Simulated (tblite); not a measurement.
# Run report: C₅H₆OS, molecular dynamics

C₅H₆OS (furfuryl mercaptan), computed with GFN2-xTB Langevin dynamics, gas phase (tblite 0.8.0).

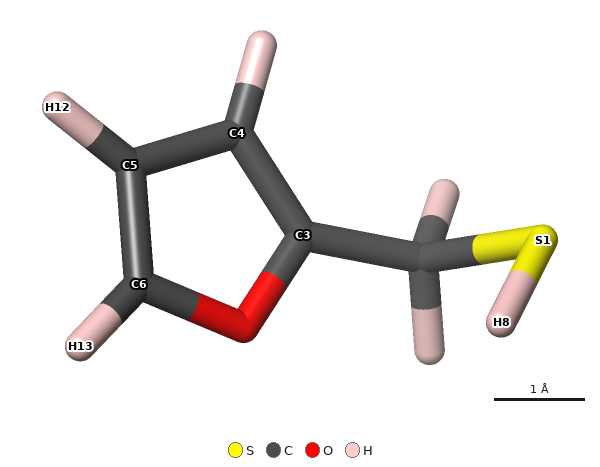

Fig. 1: The structure as given in the input (stick view, seen at a tilt; atoms are numbered from 1 in the order of the input). Bond lengths as drawn: C–C 1.36 to 1.48 Å, C–H 1.07 to 1.09 Å, C–O 1.34 to 1.35 Å, C–S 1.85 Å and H–S 1.33 Å.

## Input
```
{"job": {"dt": 1.5, "steps": 8000, "equilibration": 400, "friction": 0.005, "h_mass": 4.0, "temperature": 200, "xc": "GFN2-xTB", "basis": "xTB", "kind": "md"}, "charge": 0, "multiplicity": 1}
S     -2.492876     0.604026     1.177199
C     -1.703459    -0.261558    -0.252101
C     -0.229687    -0.178545    -0.194601
C      0.702856    -0.987228     0.389007
C      1.958862    -0.381930     0.144262
C      1.696841     0.749619    -0.562147
O      0.376543     0.884748    -0.770385
H     -1.963690     1.797047     0.917101
H     -2.090546     0.195086    -1.162038
H     -2.041759    -1.292059    -0.170465
H      0.515732    -1.896888     0.921557
H      2.918185    -0.742273     0.453550
H      2.335444     1.511900    -0.961851
```

The first line tells a small driver script what to run in tblite; the rest is the geometry in Å.

Hardware: 1 CPU thread, shared host.

Launch command:
```bash
OMP_NUM_THREADS=1 python <driver script> task.json out
```

## Output
```
t/fs     T/K   E - E0/eV
     0.0    284.4     0.0000
   525.0    164.4     0.2672
  1050.0    134.3     0.2881
  1575.0    209.8     0.2194
  2100.0    189.2     0.3550
  2625.0    107.0     0.2809
  3150.0    195.1     0.2568
  3675.0    166.2     0.3288
  4200.0    199.6     0.2930
  4725.0    191.3     0.2181
  5250.0    162.5     0.2856
  5775.0    180.9     0.2464
  6300.0    151.8     0.2137
  6825.0    196.8     0.1872
  7350.0    236.4     0.2818
  7875.0    190.2     0.3497
  8400.0    195.0     0.2867
  8925.0    183.1     0.2980
  9450.0    221.1     0.1789
  9975.0    248.8     0.2220
 10500.0    184.7     0.1326
 11025.0    219.1     0.3359
 11550.0    180.1     0.4275
 12075.0    198.8     0.2212
 12600.0    158.2     0.3534
```

## Trajectory as extended XYZ (Å, eV, eV/Å), 17 of the 25 frames kept, from step=0 to step=8400
```
13
Properties=species:S:1:pos:R:3:forces:R:3 step=0 time_fs=0.0 energy=-573.00777 temperature=284.4
S    -2.4929    0.6040    1.1772    0.0000  -0.0010  -0.0010
C    -1.7035   -0.2616   -0.2521    0.0000   0.0000  -0.0010
C    -0.2297   -0.1785   -0.1946    0.0000   0.0000   0.0020
C     0.7029   -0.9872    0.3890    0.0000   0.0000  -0.0010
C     1.9589   -0.3819    0.1443   -0.0010   0.0000   0.0010
C     1.6968    0.7496   -0.5621    0.0020  -0.0010   0.0000
O     0.3765    0.8847   -0.7704    0.0010  -0.0020   0.0010
H    -1.9637    1.7970    0.9171    0.0000   0.0010   0.0000
H    -2.0905    0.1951   -1.1620   -0.0010   0.0010   0.0000
H    -2.0418   -1.2921   -0.1705    0.0000   0.0000   0.0000
H     0.5157   -1.8969    0.9216    0.0010   0.0020  -0.0010
H     2.9182   -0.7423    0.4535   -0.0010   0.0010  -0.0010
H     2.3354    1.5119   -0.9619    0.0000   0.0010   0.0000
13
Properties=species:S:1:pos:R:3:forces:R:3 step=700 time_fs=1050.0 energy=-572.71967 temperature=134.3
S    -1.7284    1.7937    0.6268   -0.1050  -0.1700   0.2220
C    -2.1508    0.3431   -0.4453    0.4190   0.0040  -0.6760
C    -0.9347   -0.4738   -0.6840   -0.2580  -0.5240   1.1540
C    -0.2403   -1.3624    0.0930    0.7510   0.0860   0.9200
C     0.9975   -1.6337   -0.5832   -0.8500   0.8630   0.0910
C     0.8851   -0.9001   -1.7427    0.8300  -1.1660   1.2300
O    -0.2490   -0.2278   -1.7880   -0.0210   0.6550  -1.4320
H    -0.4574    1.8327    0.2395    0.0070   0.1130   0.0160
H    -2.3871    0.7967   -1.4196   -0.4630  -0.2740   0.2920
H    -2.9623   -0.2290    0.0065    0.0840   0.3280  -0.0790
H    -0.4807   -1.6209    1.1221   -0.0230  -0.1480  -0.5990
H     1.8887   -2.1164   -0.1988   -0.6220  -0.1110  -0.2830
H     1.6079   -0.8651   -2.5049    0.2500   0.3440  -0.8570
13
Properties=species:S:1:pos:R:3:forces:R:3 step=1050 time_fs=1575.0 energy=-572.78840 temperature=209.8
S    -0.6400    2.1624    0.2052   -0.5100  -0.7100   0.7940
C    -1.2825    0.3840    0.1793    0.4650  -0.0290  -0.1840
C    -0.1565   -0.5073   -0.2797   -1.6550   1.1300  -0.1460
C     1.0166   -0.7814    0.3129    1.5030  -1.3450  -0.3660
C     1.7183   -1.6092   -0.6577   -0.1270   1.0780   0.5530
C     0.9362   -1.6148   -1.7632    0.4570  -0.6120  -0.1340
O    -0.2133   -0.9976   -1.5480   -0.5980   0.7140   0.6400
H    -0.6334    2.3242   -1.0771    0.0390   0.0920  -0.9190
H    -2.1804    0.2887   -0.4741    0.7200   0.2200   0.5640
H    -1.5031    0.1996    1.2379   -0.1320   0.0130  -0.3740
H     1.4269   -0.4966    1.2753   -0.4680  -0.1320  -0.3840
H     2.7018   -2.0043   -0.5453    0.1130  -0.1150  -0.0030
H     1.0483   -2.0005   -2.7541    0.1920  -0.3050  -0.0400
13
Properties=species:S:1:pos:R:3:forces:R:3 step=1400 time_fs=2100.0 energy=-572.65280 temperature=189.2
S    -0.8664    2.5365   -0.5979   -0.2170   0.8390  -0.9740
C    -1.2411    0.8483   -0.1464   -0.4980  -0.4130   1.5580
C    -0.0213    0.0357   -0.3684   -1.5220   0.6020  -0.6980
C     0.6510   -0.8574    0.3544    0.9790  -1.0620   0.7060
C     1.7230   -1.2949   -0.5033    0.2780  -1.0920   0.4290
C     1.5645   -0.6274   -1.6787   -0.2050  -0.2340   0.8870
O     0.4908    0.1542   -1.5919   -0.0340   0.8250  -0.8040
H    -0.8511    2.3138   -1.9433    0.0600   0.1630   0.6270
H    -2.1490    0.4711   -0.6169    0.1680   0.0330  -0.5110
H    -1.5204    0.8973    0.9285    0.4430  -0.0880  -0.3440
H     0.3695   -1.1081    1.3712    0.5040  -0.1910  -0.4040
H     2.4210   -2.1311   -0.3209   -0.4750   0.9850   0.0220
H     2.1021   -0.4947   -2.5756    0.5180  -0.3650  -0.4940
13
Properties=species:S:1:pos:R:3:forces:R:3 step=2100 time_fs=3150.0 energy=-572.75098 temperature=195.1
S     0.3015    3.2809    0.1668    0.0400   0.0330  -0.1280
C    -0.5877    1.6920   -0.1683    0.5200  -0.2220  -0.7130
C     0.3621    0.5509   -0.1888    0.5540  -1.3140   0.6620
C     0.8547   -0.3823    0.7219    0.0810   0.8400  -0.2470
C     1.8314   -1.1890   -0.0078   -1.8340   1.0700   1.7970
C     1.7655   -0.7240   -1.2548    0.6090  -0.3230  -2.0450
O     0.9120    0.3000   -1.4051    0.1960  -0.1370   0.0230
H     0.8824    3.3348   -1.0417   -0.0330   0.0160   0.2630
H    -0.9352    1.7889   -1.2167   -0.3700   0.0170   0.7560
H    -1.3581    1.5992    0.5871   -0.0920   0.0180  -0.1280
H     0.5646   -0.3877    1.7871    0.4490  -0.2100  -0.9830
H     2.4194   -1.9676    0.3932    0.2440  -0.3930   0.1480
H     2.2626   -1.1291   -2.1524   -0.3630   0.6060   0.5950
13
Properties=species:S:1:pos:R:3:forces:R:3 step=2800 time_fs=4200.0 energy=-572.71475 temperature=199.6
S     0.0539    3.1574   -0.8433    0.2110  -0.9840  -0.8670
C    -0.8084    1.4805   -0.7266    0.5720   0.2360   1.6620
C     0.1336    0.4343   -0.2705    1.0100  -1.4400   1.3950
C     0.5533   -0.1492    0.9503   -0.7510   0.9160  -1.5020
C     1.3901   -1.2348    0.5980   -0.2380   0.8020   0.2850
C     1.4862   -1.2621   -0.7470   -0.8160   1.2200  -0.2110
O     0.7269   -0.2616   -1.2581    0.2150  -0.2800  -0.5720
H     0.9530    2.7685   -1.8296   -0.6870   0.2910   0.7630
H    -1.2444    1.1676   -1.6530   -0.2010   0.2710  -0.4970
H    -1.5432    1.5869    0.0823   -0.0540   0.3370  -0.4490
H     0.3255    0.1583    1.9560   -0.1190   0.0100  -0.2740
H     1.8733   -1.8303    1.3082    0.4810  -0.7350   0.5350
H     2.0306   -1.7881   -1.4768    0.3770  -0.6420  -0.2670
13
Properties=species:S:1:pos:R:3:forces:R:3 step=3150 time_fs=4725.0 energy=-572.78968 temperature=191.3
S     0.2785    3.2733    0.0469    0.1510   0.0250   0.1560
C     0.1995    1.8967   -1.1335   -0.6060  -0.7910  -0.1580
C     0.8388    0.6274   -0.6069   -0.2660   1.0900   0.5980
C     1.1393    0.2611    0.6892    0.7280   0.3910  -0.6260
C     1.8580   -0.9548    0.5599   -0.3640  -0.3130   0.6100
C     1.8021   -1.2863   -0.7588    0.9170  -0.5010  -0.0040
O     1.2706   -0.2979   -1.4855   -0.6730   0.0610   0.2900
H     1.6062    3.2475    0.2250   -0.1700   0.0070  -0.0470
H     0.6960    2.2176   -2.0567   -0.1890  -0.1680   0.0750
H    -0.9065    1.7454   -1.3246    1.0910   0.1570   0.1110
H     1.0814    0.8238    1.6139   -0.3530  -0.1350  -0.5280
H     2.2921   -1.4640    1.4179   -0.2400  -0.0770  -0.6640
H     2.1751   -2.1406   -1.3082   -0.0250   0.2530   0.1880
13
Properties=species:S:1:pos:R:3:forces:R:3 step=3500 time_fs=5250.0 energy=-572.72213 temperature=162.5
S    -0.2504    2.7728    0.8573    0.9440  -0.1570   0.6050
C    -0.7082    1.7459   -0.5734    0.3580  -1.3530   0.9980
C     0.1453    0.5295   -0.6738   -0.0420   0.9460   0.2450
C     0.0934   -0.6149    0.0381    0.8260  -1.3900  -0.4580
C     1.2376   -1.3829   -0.4116   -0.2530  -0.2050   1.4520
C     1.9192   -0.5775   -1.2436    0.6250   0.4650  -0.8000
O     1.2847    0.5965   -1.4206   -0.6900  -0.2140   0.1010
H     0.9534    2.1458    1.0333   -0.5940   0.5200   0.0390
H    -0.5840    2.3155   -1.4183    0.3370   1.4560  -2.0590
H    -1.7448    1.5314   -0.4457   -0.7440  -0.4390   0.1220
H    -0.6444   -0.9657    0.7312   -0.0370   0.1610  -0.0920
H     1.6002   -2.3093    0.0344   -0.3950   0.3600  -0.4860
H     2.8299   -0.6791   -1.8274   -0.3340  -0.1510   0.3350
13
Properties=species:S:1:pos:R:3:forces:R:3 step=4200 time_fs=6300.0 energy=-572.79409 temperature=151.8
S    -0.7588   -0.6324    2.0534   -0.8440  -0.4200   0.4210
C    -0.0718    0.7139    1.0770    0.2920   0.5340  -0.3800
C     0.8951    0.2576    0.0387   -0.9620  -0.5080  -1.8110
C     0.6637   -0.2075   -1.2558    0.1220   0.7000   0.6840
C     1.9168   -0.3811   -1.8925   -0.3260  -0.0610   1.9620
C     2.8160   -0.1473   -0.8811    0.4710   0.1540  -1.0740
O     2.2129    0.2734    0.2181    0.6000   0.2710   1.3480
H     0.3549   -1.2760    2.2178    0.7010  -0.4310   0.1920
H     0.4044    1.4359    1.7414    0.0960  -0.0300   0.0790
H    -0.9926    1.1629    0.6830    0.4480   0.0610  -0.3590
H    -0.2939   -0.3549   -1.6736   -0.5440  -0.0280  -0.3460
H     2.0963   -0.6993   -2.8729    0.1730  -0.2880  -0.7420
H     3.8954   -0.1788   -0.8713   -0.2280   0.0450   0.0250
13
Properties=species:S:1:pos:R:3:forces:R:3 step=4900 time_fs=7350.0 energy=-572.72593 temperature=236.4
S    -1.6722   -0.4930    1.0301   -1.1990  -0.1270  -0.1650
C    -0.4609    0.8263    1.2488    0.5550  -0.7260  -0.5320
C     0.6629    0.5684    0.2917   -0.9350   0.8490   0.2630
C     0.5727    0.4710   -1.0709   -0.0150  -0.2820   0.4820
C     1.9128    0.3819   -1.4860    0.6790   0.8090  -0.3390
C     2.7164    0.5556   -0.3756   -0.7070  -0.2860  -0.9970
O     1.9315    0.6269    0.7073    0.1260   0.1390   0.3750
H    -1.0467   -1.4506    1.6382    0.5080  -0.6210   0.3800
H    -0.1378    0.8962    2.2689    0.1670   0.0250   0.4580
H    -1.0638    1.6642    0.9677    0.0090   0.8560  -0.1570
H    -0.3439    0.4534   -1.6544    0.5760  -0.1180   0.2470
H     2.1769    0.3990   -2.5238    0.3900  -0.2440   0.0270
H     3.7740    0.6945   -0.2441   -0.1550  -0.2750  -0.0400
13
Properties=species:S:1:pos:R:3:forces:R:3 step=5250 time_fs=7875.0 energy=-572.65812 temperature=190.2
S    -1.6150   -0.1028   -0.0967    0.2480   0.2470   0.1130
C    -0.9147    1.4373   -0.8753    0.1010  -0.2830   0.7400
C     0.4287    1.1217   -1.3807    1.1870  -0.4740  -1.6560
C     0.8787    0.7125   -2.6582    0.4620   0.9730   2.5910
C     2.2868    0.6781   -2.5569    1.1850  -0.3070   0.1860
C     2.6324    1.0298   -1.2676   -0.1080  -0.5160   0.5150
O     1.4992    1.2278   -0.5167    0.0470   0.3010  -1.7130
H    -0.5568   -0.0952    0.7173   -0.2580  -0.4000   0.1200
H    -0.8377    2.1480   -0.0576    0.0250   0.1620   0.1370
H    -1.6429    1.8086   -1.5706   -0.0220  -0.0900  -0.6030
H     0.3622    0.5096   -3.5462   -0.7390  -0.0780  -0.4700
H     2.9954    0.3515   -3.3517   -0.7880   0.5390   0.8780
H     3.6071    1.0857   -0.7126   -1.3400  -0.0730  -0.8380
13
Properties=species:S:1:pos:R:3:forces:R:3 step=5600 time_fs=8400.0 energy=-572.72107 temperature=195.0
S    -1.1554    0.5935   -0.4622   -0.0780  -0.0400   0.3480
C    -0.8229    1.7994   -1.8061   -0.3620   0.0390  -0.3900
C     0.5889    1.7350   -2.2188   -0.0560   0.7890   0.0220
C     1.2398    1.3267   -3.3343   -0.6660  -1.1390  -1.3960
C     2.5964    1.6793   -3.1921   -0.0740   0.6840   0.1000
C     2.6566    2.4205   -2.0517   -1.5720  -1.3150   0.3530
O     1.4376    2.3978   -1.4168    1.1210   0.3050  -0.2720
H    -0.1167    0.8295    0.3731   -0.2550   0.1700  -0.4520
H    -1.0847    2.8333   -1.5410    0.0870  -0.3030   0.4300
H    -1.5078    1.5191   -2.6149    0.2230  -0.2100   0.1330
H     0.7670    0.7812   -4.1681    0.5070   0.4030   0.6870
H     3.4126    1.5487   -3.8663   -0.0270  -0.1750  -0.1940
H     3.4565    2.6515   -1.4365    1.1520   0.7920   0.6300
13
Properties=species:S:1:pos:R:3:forces:R:3 step=6300 time_fs=9450.0 energy=-572.82892 temperature=221.1
S    -0.7491   -0.2710   -0.3729    0.4370  -0.9870  -0.2030
C    -1.2705    0.8346   -1.7271   -1.2990   0.0890   0.5780
C    -0.1549    1.6225   -2.2302    0.0610  -0.7180  -1.3040
C     0.6909    1.2419   -3.2411    0.6990  -0.3440  -0.0210
C     1.5778    2.3317   -3.4191    0.2700  -0.1120  -0.2880
C     1.1837    3.2782   -2.5320   -0.1040   0.9820   0.3620
O     0.1027    2.8655   -1.8281    0.5310   0.1740  -0.0380
H    -0.1951   -1.2152   -1.2019   -0.2310   0.5140   0.5720
H    -2.0322    1.4700   -1.2490    0.1830  -0.0410  -0.1780
H    -1.7653    0.2045   -2.4788    0.2940   0.2910   0.0810
H     0.8230    0.2734   -3.7367   -0.4620   0.6840   0.3770
H     2.3854    2.3609   -4.1375   -0.2130   0.1510   0.3210
H     1.5416    4.2840   -2.2886   -0.1660  -0.6820  -0.2620
13
Properties=species:S:1:pos:R:3:forces:R:3 step=7000 time_fs=10500.0 energy=-572.87513 temperature=184.7
S    -0.2100   -0.1165   -0.6612   -0.2540   0.4060   0.6350
C    -0.4424    1.2958   -1.8248    0.4140   0.0310   0.1890
C     0.8427    1.9329   -2.1799    1.1160   0.5740  -0.5400
C     1.8003    1.6156   -3.1349   -0.6870   0.3610   0.6300
C     2.8590    2.5661   -2.9827   -0.4590  -0.6770  -0.1910
C     2.4853    3.3618   -1.9535   -0.4650   0.0240   0.2380
O     1.2626    3.0325   -1.4700    0.4400  -0.7420  -0.4610
H     0.2682   -0.8781   -1.5883    0.4200  -0.7040  -0.5320
H    -1.0491    1.9931   -1.2758   -0.3530   0.3070   0.1120
H    -0.9643    0.8731   -2.6687   -0.1280   0.1240  -0.3110
H     1.6695    0.8087   -3.8379    0.3160   0.2120   0.0640
H     3.7713    2.6502   -3.5471   -0.2030  -0.1460   0.0700
H     3.0316    4.1473   -1.4781   -0.1560   0.2290   0.0960
13
Properties=species:S:1:pos:R:3:forces:R:3 step=7350 time_fs=11025.0 energy=-572.67190 temperature=219.1
S     0.3219   -0.0971   -0.5038    0.0820   0.2490   0.2040
C     0.0517    1.3600   -1.5969    1.4310  -0.5110  -1.1440
C     1.2492    2.2475   -1.6991   -1.3420  -1.3540  -0.3450
C     2.1590    2.3505   -2.6881    1.5650   1.0480  -0.0420
C     3.0980    3.3039   -2.1696    1.2720  -0.2650  -0.0370
C     2.6988    3.5945   -0.9052    0.4580   0.7450  -0.5640
O     1.5457    3.0160   -0.6635   -0.9060  -0.3360   1.3110
H     1.6478    0.0035   -0.5782   -0.0280  -0.1600   0.0750
H    -0.7528    1.9461   -1.3058   -1.6410   0.6960   1.0030
H    -0.1738    0.9281   -2.5693    0.0420   0.0580  -0.2340
H     2.2731    1.8812   -3.6399   -0.3460  -0.1310   0.0010
H     4.0798    3.6174   -2.5286   -0.7210  -0.2070  -0.2950
H     3.0870    4.2386   -0.1485    0.1350   0.1670   0.0660
13
Properties=species:S:1:pos:R:3:forces:R:3 step=7700 time_fs=11550.0 energy=-572.58031 temperature=180.1
S     1.8379   -0.0942   -0.2419   -0.7160   0.1190   0.1620
C     0.9240    0.7481   -1.6809    0.6050   0.0950   1.1450
C     1.6451    2.0156   -1.9253    1.6670   1.5740  -1.6510
C     2.8478    2.3533   -2.6284   -1.3290  -2.5270   0.8370
C     2.9752    3.7302   -2.5849    2.0370   0.0880  -1.1260
C     1.9366    4.1990   -1.9167   -2.4610   1.0130   0.7260
O     1.1122    3.2002   -1.5155    0.0220  -0.0200  -0.1750
H     2.9292   -0.3453   -0.9265    0.3270  -0.0420  -0.2180
H    -0.1090    0.9186   -1.3124    0.7190  -0.1740  -0.3900
H     1.0300   -0.0114   -2.4477   -0.3260   0.3510  -0.2930
H     3.5301    1.6502   -3.1043   -0.3870   0.2740   0.2910
H     3.7732    4.3369   -2.9883   -0.1510  -0.2870  -0.0140
H     1.5790    5.2255   -1.9391   -0.0070  -0.4640   0.7070
13
Properties=species:S:1:pos:R:3:forces:R:3 step=8400 time_fs=12600.0 energy=-572.65438 temperature=158.2
S     1.4770    0.5530   -0.7164   -0.3600  -0.2620   0.3040
C     2.0427    1.2518   -2.2890   -0.6660  -0.8520  -1.5150
C     1.7853    2.7080   -2.3993    0.3310  -1.6850  -0.5790
C     2.5657    3.6877   -1.9151   -2.0490   1.6440  -0.4980
C     1.8656    4.8778   -2.3170    1.7140   0.2070   0.1610
C     0.8919    4.5126   -3.1389   -1.3900  -1.5570  -0.2580
O     0.7682    3.1415   -3.1800    0.7770   1.0660   0.4710
H     2.0435    1.4925    0.0179    0.1020   0.1080   0.2300
H     1.4295    0.7523   -3.1027    0.6320   0.2720   0.9060
H     3.0907    0.9278   -2.3984   -0.3020   0.5010  -0.0850
H     3.3321    3.6411   -1.2321    1.3790  -0.1880   0.9330
H     2.1629    5.8859   -2.2042    0.2700   0.5110   0.3930
H     0.1281    5.0851   -3.5876   -0.4390   0.2360  -0.4630
```

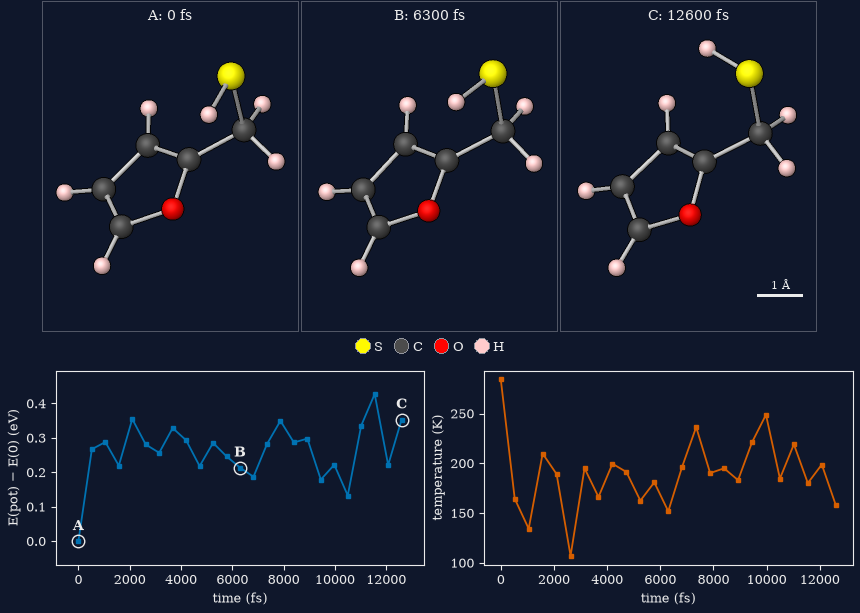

Fig. 2: Frames of the molecular dynamics (ball-and-stick, seen at a tilt) above the curves, on which the letters mark them. The trajectory kept here has 25 frames over 12600 fs. The temperature starts at 284 K, ranges from 107 to 284 K and averages 197 K over the second half. The potential energy ends 0.353 eV above its first value. After an unweighted best fit of the last frame on the first, the root-mean-square displacement is 0.59 Å, and H8 has moved furthest (1.75 Å).

## Key numbers

- outcome: finished
- mean temperature over the second half: 197 K
- trajectory: 25 frames kept, 12600 fs
- wall time: 68 s
- peak memory: 0.43 GiB

Hardware used: one thread of Arm Neoverse N1. The machine was shared with other jobs.
